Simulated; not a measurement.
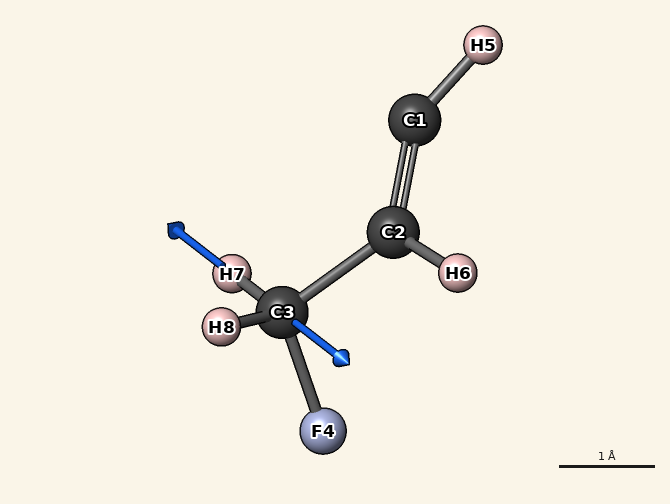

Arrows show the forces on the atoms, 0.3 Å of arrow for 1 eV/Å; forces under a tenth of the largest aren't drawn. State: neutral, doublet. Level of theory: PBE0-D4/def2-TZVP.

Question: Which bond do the forces act along most?

Answer: C3–H7, now 1.005 Å: the forces push its atoms apart, so a first step downhill lengthens it.

List the force components in the frame of the picture (x right, y up, z towards the viewer), in eV/Å.

```
atom     Fx     Fy     Fz
  C1   0.00   0.00   0.00
  C2   0.00   0.00   0.00
  C3   1.95  −1.51   2.76
  F4   0.00   0.00   0.00
  H5   0.00   0.00   0.00
  H6   0.00   0.00   0.00
  H7  −1.95   1.51  −2.76
  H8   0.00   0.00   0.00
```

Cost: the run behind this (8 atoms in its input) took 8 s on 4 threads (processor not recorded). The program was a development build.
